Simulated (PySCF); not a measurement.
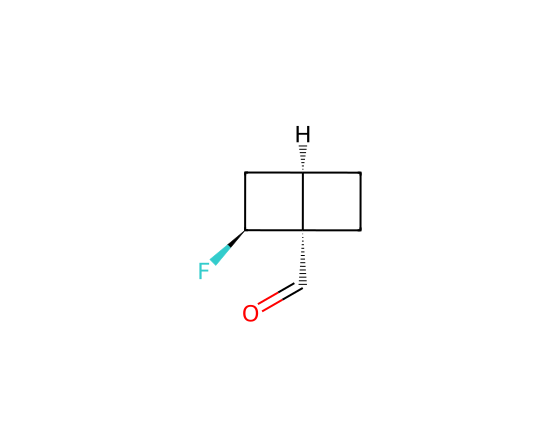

Structural formula above. The geometry was computed by an optimisation with PBE0-D3(BJ)/def2-SVP. No frequency run is at hand to confirm it as a minimum.

What does the molecule look like in three dimensions?

Formula C₇H₉FO. As SMILES it reads `O=C[C@@]12CC[C@@H]1C[C@@H]2F`. Independent rings (smallest set): 2 of 4 members. Among its groups: aldehyde, C–F bond. This geometry has C1 symmetry. Coordination, clear cases only: 1 C trigonal planar.

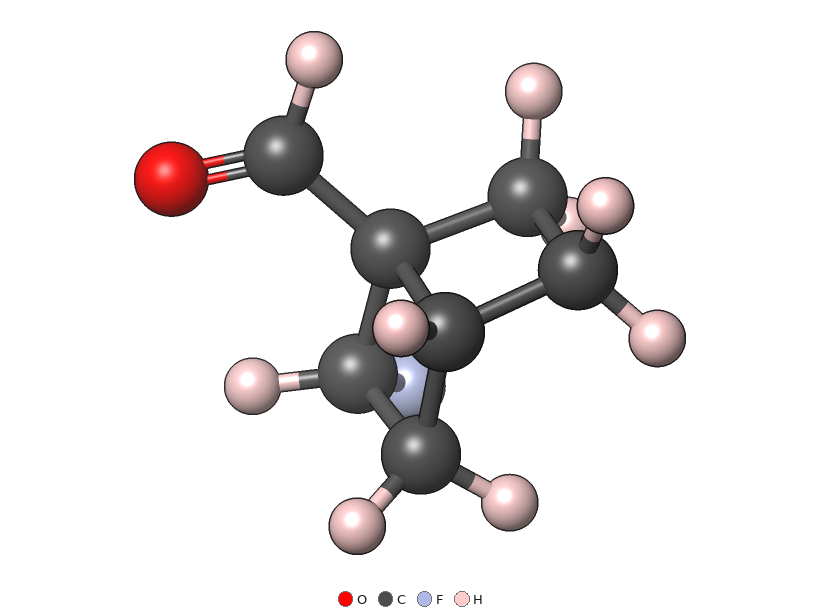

Timing: the PBE0-D3(BJ)/def2-SVP geometry optimisation behind this (18 atoms in its input) needed 2.1 min (wall time) on one thread (processor not recorded).
